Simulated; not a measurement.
# Slab bands of Au(111)-(√3×√3)R30°-Bi surface alloy

Aim: the slab bands of Au(111)-(√3×√3)R30°-Bi surface alloy, with their weight on the outer layers.

Program: an electronic-structure code. Level of theory: plane-wave DFT, PBE, built-in PAW, in the first sound run; inputs show where later runs differ. Results are calculated unless marked as measured.

## Step 1: The starting structure

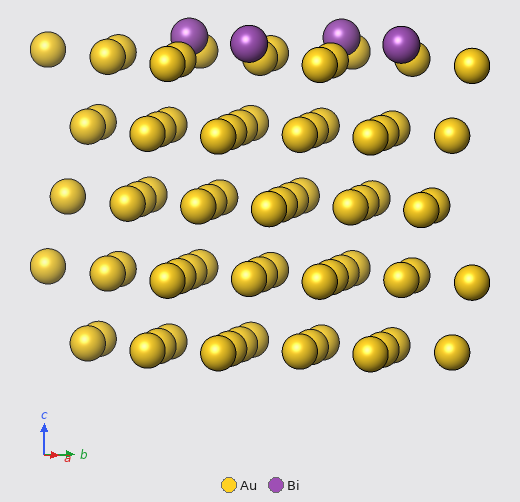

Start, viewed from the side, with the c axis up; gold yellow, bismuth purple. 2×2×1 cells are drawn. Some periodic images of atoms are drawn too.

The cell holds 15 atoms: 14 Au and 1 Bi. Its edges and angles: a = 4.997 Å, b = 4.997 Å, c = 28.022 Å, α = 90.0°, β = 90.0°, γ = 60.0°. Vacuum lies along c.

## Step 2: Relaxing the slab

The structure is relaxed first, because levels and dipoles at a surface follow the positions of the outer atoms.

Input file input.yaml:

```yaml
crystal:
  lattice:
    - [4.9969590753, 0.0, 0.0]
    - [2.4984795376, 4.3274935009, 0.0]
    - [0.0, 0.0, 28.0223563932]
  atoms:
    - { symbol: Au, position: [0.0, 0.33333333, 0.3211721339] }
    - { symbol: Au, position: [0.33333333, 0.66666667, 0.3211721339] }
    - { symbol: Au, position: [0.66666667, 0.0, 0.3211721339] }
    - { symbol: Au, position: [0.0, 0.0, 0.4052331981] }
    - { symbol: Au, position: [0.33333333, 0.33333333, 0.4052331981] }
    - { symbol: Au, position: [0.66666667, 0.66666667, 0.4052331981] }
    - { symbol: Au, position: [0.0, 0.66666667, 0.4892942622] }
    - { symbol: Au, position: [0.33333333, 0.0, 0.4892942622] }
    - { symbol: Au, position: [0.66666667, 0.33333333, 0.4892942622] }
    - { symbol: Au, position: [0.0, 0.33333333, 0.5733553263] }
    - { symbol: Au, position: [0.33333333, 0.66666667, 0.5733553263] }
    - { symbol: Au, position: [0.66666667, 0.0, 0.5733553263] }
    - { symbol: Au, position: [0.0, 0.0, 0.6574163905] }
    - { symbol: Au, position: [0.33333333, 0.33333333, 0.6574163905] }
    - { symbol: Bi, position: [0.66666667, 0.66666667, 0.6788278661] }
kpoints:
  mp_grid: { grid: [12, 12, 1] }
hamiltonian:
  xc: pbe
scf:
  occupations: { method: fermi_dirac, width: 0.1 }
  convergence: { dr2_threshold: 1.0e-08 }
efield:
  axis: 3
  dipole_correction: true
  ramp_position: 0.97
  ramp_width: 0.06
relax:
  f_tol: 0.01
  max_steps: 60
  constraints: [{ sites: [0, 1, 2, 3, 4, 5] }]
output:
  write_potential: true
  write_density: true
  volumetric_format: npy
```

Run with:

```sh
dft run input.yaml --threads 4 --pin off --max-ram 12288MiB --backend cpu --events-out ev --progress --plain --runs-dir out
```

Numbers of over 12 decimals in the logs are rounded to 6 here.

Output:

```text
Engine: dft, aarch64-unknown-linux-gnu
Pseudopotentials: kind: paw
Pseudopotential: Au, paw, valence charge 19, recommended cutoff 420 eV (normal), Au.paw
Pseudopotential: Bi, paw, valence charge 15, recommended cutoff 420 eV (normal), Bi.paw
Functional definition: PBE
  parameter kappa = 0.804
  parameter beta = 0.066725
  exchange = pbe_x(kappa = kappa, mu = beta*pi^2/3)
  correlation = pbe_c(beta = beta)
Crystal: 15 atoms, lattice volume = 605.964 Å³
Basis set: ecut = 420 eV, 11883 PW (Γ), exchange–correlation on 72×72×384 points (8 copies of the dense FFT grid, shifted against one another)
Bands: 169, of which v1, the nominal top of the filled ones, is band 141 counted from 1 (140 counted from 0)
Symmetry: 6 space group operations
Space group: P31m (ITA 157), of the structure as read, at distance tolerance 8.5e-5 Å
k-points: 19 of 144 (time reversal used)
Non-local potential: Au, projectors of the file, l = 0: 3, l = 1: 2, l = 2: 2, l = 3: 1
Non-local potential: Bi, projectors of the file, l = 0: 2, l = 1: 2, l = 2: 2, l = 3: 2
PAW form: soft (Blöchl's): semilocal exchange-correlation on the pseudo side does not see the compensation charge
PAW one-centre angular grid: Au, 590 points (default); XC on 64 Gauss nodes
PAW one-centre angular grid: Bi, 590 points (default); XC on 64 Gauss nodes
Initial density: superposition of atomic densities (neutral atoms: chi_scale 0, normalization atom), corrected by the library's trained network
Initial wavefunctions: pseudopotential atomic-orbital guess
Functional: x = pbe(κ = 0.804, μ = 0.219515), c = pbe(β = 0.066725)
SCF iter   1: F=—  HF=-196485.468927 eV  |F-HF|=—  |Δ(HF+E_count)|=         —  Δρ=3.09e-3  dr2=1.42e0  ethr=1.77e-3  p=0.075 e·Å  D=2.25e-2 V/Å  ΔV_dip=-0.63 eV  dr2_dipole=2.06e-1  V_vac-E_F(+/−)=3.98/4.61 eV  ⟨swp⟩=7.1  Hψ=13026  notcnv=0  defer=192
efield: sawtooth ramp at fractional position 0.9700 (set: `efield.ramp_position`, or a place that a band, a saddle search or an elastic batch's reference lends), width 0.0600; the density the first Hamiltonian is built on has a dipole p = 0.075 e·Å; the dipole correction subtracts the counter field D = 2.25e-2 V/Å, which shifts the + side's vacuum level by -0.63 eV against the − side's; the planar-averaged density in the ramp window peaks in size at 1.6e-5 e/Å³
preconditioner: auto → LDOS  [metal: Δε(μ)=0.029 eV  Ē_g=10.065 eV  σ=0.100 eV  W_gap=0.07  n_scr=122 (ndim 8)  ℏωp=19.6 eV  f_vac=0.530  D(μ)=5.59/eV (n_scr^D=10)  β→1.0]
SCF iter   2: F=—  HF=-196485.427939 eV  |F-HF|=—  |Δ(HF+E_count)|=   4.10e-2  Δρ=1.55e-3  dr2=3.36e-2  ethr=5.06e-4  p=0.124 e·Å  D=3.71e-2 V/Å  ΔV_dip=-1.04 eV  dr2_dipole=1.15e-3  V_vac-E_F(+/−)=4.08/5.12 eV  ⟨swp⟩=2.1  Hψ=3789  notcnv=0  defer=289
SCF iter   3: F=—  HF=-196485.432358 eV  |F-HF|=—  |Δ(HF+E_count)|=   4.42e-3  Δρ=9.57e-4  dr2=1.70e-2  ethr=1.20e-5  p=0.122 e·Å  D=3.64e-2 V/Å  ΔV_dip=-1.02 eV  dr2_dipole=1.20e-4  V_vac-E_F(+/−)=4.06/5.08 eV  ⟨swp⟩=3.2  Hψ=6581  notcnv=0  defer=289
SCF iter   4: F=—  HF=-196485.429418 eV  |F-HF|=—  |Δ(HF+E_count)|=   2.94e-3  Δρ=3.48e-4  dr2=1.66e-3  ethr=6.04e-6  p=0.125 e·Å  D=3.73e-2 V/Å  ΔV_dip=-1.05 eV  dr2_dipole=3.17e-6  V_vac-E_F(+/−)=4.08/5.13 eV  ⟨swp⟩=2.0  Hψ=4640  notcnv=0  defer=289
SCF iter   5: F=—  HF=-196485.429047 eV  |F-HF|=—  |Δ(HF+E_count)|=   3.71e-4  Δρ=5.74e-5  dr2=3.01e-5  ethr=5.91e-7  p=0.125 e·Å  D=3.74e-2 V/Å  ΔV_dip=-1.05 eV  dr2_dipole=2.13e-6  V_vac-E_F(+/−)=4.08/5.13 eV  ⟨swp⟩=2.5  Hψ=5031  notcnv=0  defer=289
SCF iter   6: F=—  HF=-196485.428982 eV  |F-HF|=—  |Δ(HF+E_count)|=   6.51e-5  Δρ=1.99e-5  dr2=6.92e-6  ethr=1.07e-8  p=0.125 e·Å  D=3.75e-2 V/Å  ΔV_dip=-1.05 eV  dr2_dipole=2.12e-7  V_vac-E_F(+/−)=4.08/5.13 eV  ⟨swp⟩=2.6  Hψ=5528  notcnv=0  defer=289
SCF iter   7: F=—  HF=-196485.429171 eV  |F-HF|=—  |Δ(HF+E_count)|=   1.89e-4  Δρ=7.46e-6  dr2=5.98e-7  ethr=2.46e-9  p=0.126 e·Å  D=3.75e-2 V/Å  ΔV_dip=-1.05 eV  dr2_dipole=1.42e-9  V_vac-E_F(+/−)=4.09/5.14 eV  ⟨swp⟩=2.2  Hψ=4806  notcnv=0  defer=281
SCF iter   8: F=—  HF=-196485.429171 eV  |F-HF|=—  |Δ(HF+E_count)|=   1.02e-7  Δρ=2.64e-6  dr2=9.62e-8  ethr=2.13e-10  p=0.126 e·Å  D=3.75e-2 V/Å  ΔV_dip=-1.05 eV  dr2_dipole=6.60e-9  V_vac-E_F(+/−)=4.09/5.14 eV  ⟨swp⟩=2.5  Hψ=4673  notcnv=0  defer=281
SCF iter   9: F=—  HF=-196485.429171 eV  |F-HF|=—  |Δ(HF+E_count)|=   3.52e-8  Δρ=1.07e-6  dr2=1.28e-8  ethr=3.42e-11  p=0.126 e·Å  D=3.75e-2 V/Å  ΔV_dip=-1.05 eV  dr2_dipole=7.33e-10  V_vac-E_F(+/−)=4.09/5.14 eV  ⟨swp⟩=2.9  Hψ=5385  notcnv=0  defer=281
SCF iter  10: F=-196485.429171 eV  HF=-196485.429171 eV  |F-HF|=1.58e-8  |Δ(HF+E_count)|=   3.54e-8  Δρ=3.48e-7  dr2=7.83e-10  ethr=3.56e-12  p=0.126 e·Å  D=3.75e-2 V/Å  ΔV_dip=-1.05 eV  dr2_dipole=1.05e-10  V_vac-E_F(+/−)=4.09/5.14 eV  ⟨swp⟩=9.9  Hψ=22201  notcnv=0
SCF 1 converged in 10 iterations: F = -196485.429171 eV  dr2 = 7.83e-10
  greatest PAW one-centre occupation: 1.000 electrons in one spin orbital (limit 2), on the Au atom at site 8 (counted from 0), in its partial waves of l = 0
relax step   1: F+E_penalty+E_count = -196485.42917139 eV  Δ(F+E_penalty+E_count) = +0.000e0 eV  max|allowed force component| = 5.424e-1 eV/Å  Δτ_max = 0.0000 Å  (10 SCF iters, accepted)
Initial density: handed on by an earlier stage of this run
Initial wavefunctions: those handed on with the density
iter 1 solved again at ethr=2.67e-5 eV; its pass at ethr=3.10e-3 eV (dr2=7.50e-2 eV) is discarded
SCF iter   1: F=—  HF=-196485.577014 eV  |F-HF|=—  |Δ(HF+E_count)|=         —  Δρ=3.34e-3  dr2=9.30e-2  ethr=2.67e-5  p=0.126 e·Å  D=3.75e-2 V/Å  ΔV_dip=-1.05 eV  dr2_dipole=2.42e-2  V_vac-E_F(+/−)=4.12/5.17 eV  ⟨swp⟩=2.0  Hψ=13095  notcnv=0  defer=296
efield: sawtooth ramp at fractional position 0.9700 (set: `efield.ramp_position`, or a place that a band, a saddle search or an elastic batch's reference lends), width 0.0600; the density the first Hamiltonian is built on has a dipole p = 0.126 e·Å; the dipole correction subtracts the counter field D = 3.75e-2 V/Å, which shifts the + side's vacuum level by -1.05 eV against the − side's; the planar-averaged density in the ramp window peaks in size at 1.6e-5 e/Å³
preconditioner: auto → LDOS  [metal: Δε(μ)=0.036 eV  Ē_g=10.116 eV  σ=0.100 eV  W_gap=0.09  n_scr=122 (ndim 8)  ℏωp=19.6 eV  f_vac=0.525  D(μ)=5.26/eV (n_scr^D=10)  β→1.0]
[...]
relax step   4: F+E_penalty+E_count = -196485.67727696 eV  Δ(F+E_penalty+E_count) = -2.889e-2 eV  max|allowed force component| = 4.889e-2 eV/Å  Δτ_max = 0.1673 Å  (9 SCF iters, accepted)
[...]
relax step   5: F+E_penalty+E_count = -196485.67812720 eV  Δ(F+E_penalty+E_count) = -8.502e-4 eV  max|allowed force component| = 1.117e-2 eV/Å  Δτ_max = 0.0288 Å  (8 SCF iters, accepted)
SCF iter   1: F=—  HF=-196485.678074 eV  |F-HF|=—  |Δ(HF+E_count)|=         —  Δρ=1.15e-4  dr2=7.57e-5  ethr=2.45e-7  p=0.128 e·Å  D=3.83e-2 V/Å  ΔV_dip=-1.07 eV  dr2_dipole=1.37e-6  V_vac-E_F(+/−)=4.08/5.15 eV  ⟨swp⟩=3.0  Hψ=7051  notcnv=0  defer=302
efield: sawtooth ramp at fractional position 0.9700 (set: `efield.ramp_position`, or a place that a band, a saddle search or an elastic batch's reference lends), width 0.0600; the density the first Hamiltonian is built on has a dipole p = 0.128 e·Å; the dipole correction subtracts the counter field D = 3.83e-2 V/Å, which shifts the + side's vacuum level by -1.07 eV against the − side's; the planar-averaged density in the ramp window peaks in size at 1.4e-5 e/Å³
preconditioner: auto → LDOS  [metal: Δε(μ)=0.022 eV  Ē_g=9.965 eV  σ=0.100 eV  W_gap=0.06  n_scr=122 (ndim 8)  ℏωp=19.6 eV  f_vac=0.515  D(μ)=5.32/eV (n_scr^D=10)  β→1.0]
SCF iter   2: F=—  HF=-196485.678028 eV  |F-HF|=—  |Δ(HF+E_count)|=   4.57e-5  Δρ=7.82e-5  dr2=1.03e-4  ethr=2.69e-8  p=0.128 e·Å  D=3.84e-2 V/Å  ΔV_dip=-1.07 eV  dr2_dipole=1.46e-5  V_vac-E_F(+/−)=4.08/5.15 eV  ⟨swp⟩=2.6  Hψ=6392  notcnv=0  defer=302
SCF iter   3: F=—  HF=-196485.678002 eV  |F-HF|=—  |Δ(HF+E_count)|=   2.61e-5  Δρ=1.34e-5  dr2=2.76e-6  ethr=2.69e-8  p=0.129 e·Å  D=3.84e-2 V/Å  ΔV_dip=-1.08 eV  dr2_dipole=6.97e-8  V_vac-E_F(+/−)=4.08/5.15 eV  ⟨swp⟩=2.0  Hψ=5266  notcnv=0  defer=302
SCF iter   4: F=—  HF=-196485.678172 eV  |F-HF|=—  |Δ(HF+E_count)|=   1.70e-4  Δρ=9.44e-6  dr2=1.45e-6  ethr=9.82e-10  p=0.129 e·Å  D=3.84e-2 V/Å  ΔV_dip=-1.08 eV  dr2_dipole=5.07e-9  V_vac-E_F(+/−)=4.08/5.15 eV  ⟨swp⟩=3.0  Hψ=6390  notcnv=0  defer=302
SCF iter   5: F=—  HF=-196485.678172 eV  |F-HF|=—  |Δ(HF+E_count)|=   2.32e-7  Δρ=3.94e-6  dr2=2.12e-7  ethr=5.17e-10  p=0.129 e·Å  D=3.84e-2 V/Å  ΔV_dip=-1.08 eV  dr2_dipole=4.20e-10  V_vac-E_F(+/−)=4.08/5.15 eV  ⟨swp⟩=2.1  Hψ=4357  notcnv=0  defer=302
SCF iter   6: F=—  HF=-196485.678172 eV  |F-HF|=—  |Δ(HF+E_count)|=   2.34e-8  Δρ=9.54e-7  dr2=1.61e-8  ethr=7.56e-11  p=0.129 e·Å  D=3.84e-2 V/Å  ΔV_dip=-1.08 eV  dr2_dipole=5.13e-11  V_vac-E_F(+/−)=4.08/5.15 eV  ⟨swp⟩=2.1  Hψ=4450  notcnv=0  defer=302
SCF iter   7: F=-196485.678172 eV  HF=-196485.678172 eV  |F-HF|=2.91e-11  |Δ(HF+E_count)|=  5.82e-10  Δρ=2.22e-7  dr2=6.32e-10  ethr=3.56e-12  p=0.129 e·Å  D=3.84e-2 V/Å  ΔV_dip=-1.08 eV  dr2_dipole=2.15e-14  V_vac-E_F(+/−)=4.08/5.15 eV  ⟨swp⟩=10.0  Hψ=21929  notcnv=0
SCF 6 converged in 7 iterations: F = -196485.678172 eV  dr2 = 6.32e-10
relax step   6: F+E_penalty+E_count = -196485.67817182 eV  Δ(F+E_penalty+E_count) = -4.462e-5 eV  max|allowed force component| = 1.147e-3 eV/Å  Δτ_max = 0.0048 Å  (7 SCF iters, accepted)
NSCF: frozen V_eff on 19 k-points
the band table was solved once a step of the walk had ended and its energy, with any forces and stress, was formed, with the checks that follow a solve (15189 applications of the Hamiltonian). They found nothing against the state; the energy, forces and stress were not computed again (output.eigenvalues in the input reference)
WARN: The output density's exchange-correlation potential varies sharply where the density is thin. Do not read a vacuum level from v_tot or v_xc, or from such a field of the output density. On a cell that repeats whose density bears no net charge and no dipole along the vacuum's axis use v_es (v_loc + v_h of the components); under efield.dipole_correction with no amplitude use v_es + v_field, which holds any externa [...]
SCF converged after 7 iterations
Free energy (F): -196485.678172 eV
Harris-Foulkes:  -196485.678172 eV  (|F-HF|=2.91e-11)
Internal energy: -196485.509940 eV  (E = F + TS)
E sigma→0 (E₀):  -196485.594056 eV
Entropy (-TS):   -0.168231 eV (-11.215 meV/atom)
Fermi energy:    6.109793 eV
Dipole field:    D = 0.038412 V/Å  (p = 0.128632 e·Å, saw-weighted, corrected)
Work function:   Φ+ = 4.0785 eV   Φ− = 5.1549 eV
Levels:          The Fermi level and band energies are counted from a zero that moves with the ramp; work functions are not
--- Per-component energies (eV) ---
  E_band       = -6865.693190
  E_kinetic    = 8763.110948
  E_local      = -521887.861377  (includes V_loc(G=0)·N_el)
  E_nonlocal   = 1600.296006
  E_hartree    = 256998.594169
  E_xc         = -3338.080396
  E_vxc        = -3989.904235  (∫ρ·V_xc dr)
  E_paw        = -146558.541920  (= ΣΔE_a)
  E_vpaw       = -5350.773355  (= ΣTr[D̂ρ^β])
  E_aug_tail   = 0.019769  (compensation charges beyond the density's cutoff)
  E_efield     = 0.002470  (sawtooth field / dipole correction)
  E_vefield    = 2.233289  (∫n·V_field dr)
  E_ewald      = 207936.950390
  E_smearing   = -0.168231  (= −TS)
  E_closure    = 0.000000  (closes the sum)
  Σ components = -196485.678172   (vs F -196485.678172, Δ=0.00e0)
--- Forces (eV/Å), atoms counted from 1 ---
  atom   1  Au     0.01283084    -0.02222368    -0.48632712
  atom   2  Au    -0.02566169    -0.00000000    -0.48632712
  atom   3  Au     0.01283084     0.02222368    -0.48632712
  atom   4  Au     0.00000000    -0.00000000     0.49790944
  atom   5  Au    -0.00000000    -0.00000000     0.49790944
  atom   6  Au    -0.00000000    -0.00000000     0.46343217
  atom   7  Au    -0.00034556    -0.00000000     0.00010000
  atom   8  Au     0.00017278    -0.00029926     0.00010000
  atom   9  Au     0.00017278     0.00029926     0.00010000
  atom  10  Au     0.00023421    -0.00040567    -0.00000461
  atom  11  Au    -0.00046843    -0.00000000    -0.00000461
  atom  12  Au     0.00023421     0.00040567    -0.00000461
  atom  13  Au     0.00000000     0.00000000     0.00029426
  atom  14  Au    -0.00000000    -0.00000000     0.00029426
  atom  15  Bi     0.00000000    -0.00000000    -0.00114711
  max |Σ_I F_I| component: 2.74e-6 eV/Å
--- Band table (eV; the first three rows and the last of 19) ---
  k-point 0: bands = [... 137 lower, 5.8692, 7.3839, 7.6343, 7.6343, 8.6766, 8.6766, 8.8891, 9.0637, ... 24 higher]
  k-point 1: bands = [... 137 lower, 5.9443, 7.1805, 7.3042, 7.5371, 8.0859, 8.4145, 8.6198, 8.7369, ... 24 higher]
  k-point 2: bands = [... 137 lower, 6.1848, 6.7124, 6.7934, 7.0812, 7.4477, 7.9646, 8.2121, 8.3302, ... 24 higher]
  k-point 18: bands = [... 137 lower, 4.1675, 4.1841, 4.1841, 4.9895, 5.5938, 5.5938, 6.1517, 7.4125, ... 24 higher]
--- Relaxed structure (6 steps of the walk, 6 accepted, 0 SCFs on fresh bases) ---
  F+E_penalty+E_count = -196485.67817182 eV   max|allowed force component| = 1.147e-3 eV/Å
  atoms:
    - { symbol: Au, position: [1.6666666935449825e-9, 0.333333, 0.3211721339] }
    - { symbol: Au, position: [0.333333, 0.666667, 0.3211721339] }
    - { symbol: Au, position: [0.666667, 1.666666673807684e-9, 0.3211721339] }
    - { symbol: Au, position: [0.0, 0.0, 0.405233] }
    - { symbol: Au, position: [0.333333, 0.333333, 0.405233] }
    - { symbol: Au, position: [0.666667, 0.666667, 0.405233] }
    - { symbol: Au, position: [-0.000169529, 0.666667, 0.492569] }
    - { symbol: Au, position: [0.333503, -0.000169529, 0.492569] }
    - { symbol: Au, position: [0.666667, 0.333503, 0.492569] }
    - { symbol: Au, position: [-0.00425276, 0.337586, 0.580374] }
    - { symbol: Au, position: [0.337586, 0.666667, 0.580374] }
    - { symbol: Au, position: [0.666667, -0.00425276, 0.580374] }
    - { symbol: Au, position: [1.2485278966230736e-18, -2.4970557932211582e-18, 0.667836] }
    - { symbol: Au, position: [0.333333, 0.333333, 0.667836] }
    - { symbol: Bi, position: [0.666667, 0.666667, 0.699278] }
```

Run time: 6.6 min. Hardware: 4 threads of Arm Neoverse V1, shared host; peak memory 2.8 GiB; 26 min of CPU time.

Relaxation path:

```csv
step,energy less that of the first step (eV),largest force component (eV/Å)
1,0.0000,0.5424
2,-0.1368,0.3810
3,-0.2192,0.1399
4,-0.2481,0.0489
5,-0.2490,0.0112
6,-0.2490,0.0011
```

The run keeps the 6 symmetry operations that it works with, so distortions that break them were not tested.

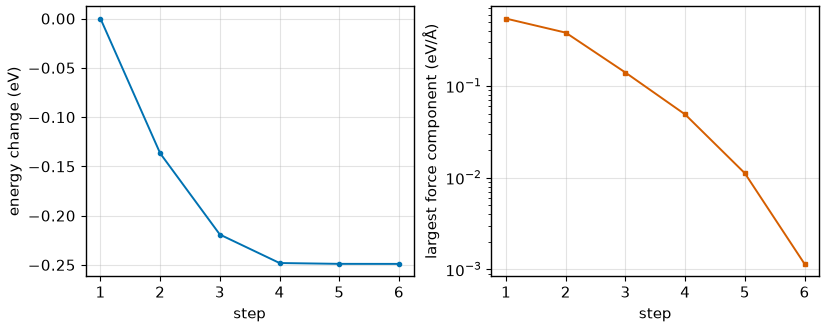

Energy and largest force along the relaxation.

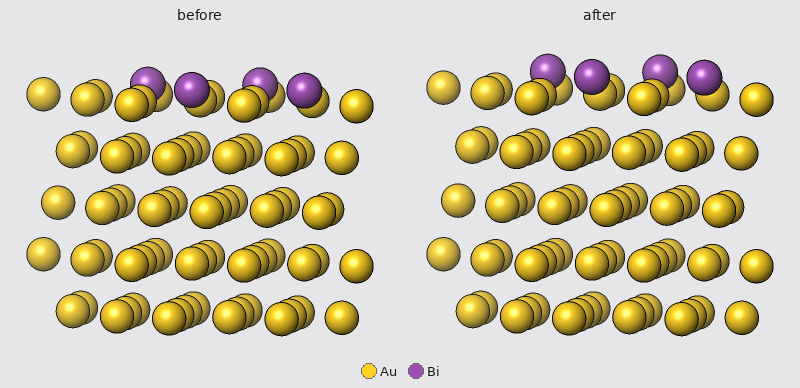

The structure before and after the relaxation, drawn at the same scale.

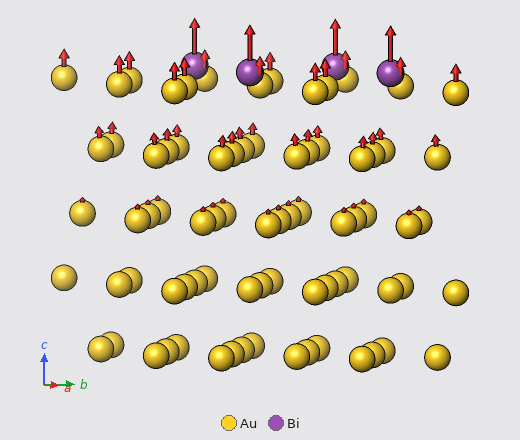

Displacements in the relaxation, exaggerated; the longest in the cell stands for 0.57 Å. 2×2×1 cells are drawn. Some periodic images of atoms are drawn too.

The atoms that moved most (Å):

| atom | dx | dy | dz | length |
| --- | --- | --- | --- | --- |
| Bi15 | 0.000 | 0.000 | 0.573 | 0.573 |
| Au14 | 0.000 | 0.000 | 0.292 | 0.292 |
| Au13 | 0.000 | 0.000 | 0.292 | 0.292 |
| Au12 | -0.011 | -0.018 | 0.197 | 0.198 |
| Au11 | 0.021 | 0.000 | 0.197 | 0.198 |
| Au10 | -0.011 | 0.018 | 0.197 | 0.198 |
| Au7 | -0.001 | 0.000 | 0.092 | 0.092 |
| Au8 | 0.000 | -0.001 | 0.092 | 0.092 |

Numbers from this step:

```
energy at zero smearing        : -196485.5941 eV
work function, upper face      : 4.079 eV
work function, lower face      : 5.155 eV
dipole along the normal        : 0.1286 e·Å
step between the vacuum levels : -1.076 eV
```

The relaxation took 6 steps and lowered the energy by 0.25 eV; the largest force on the free atoms ends at 0.0011 eV/Å.

The work function of the upper face is 4.08 eV.

(Part 1 of 3 ends here.)

[Logs are printed without paths, hosts, clocks, repeated set-up lines and the standing remarks that a program may print on its own settings, such as how far it seeks lower states.]

[Hosts, paths, dates, database ids (printed as entryN), source tags and the programs' standing remarks are cut or masked in the printed files.]

[Maps of the electrostatic potential energy from the program leave out the sawtooth potential of an applied field or a dipole correction, so their vacuum need not be flat; planar profiles and work functions include it.]
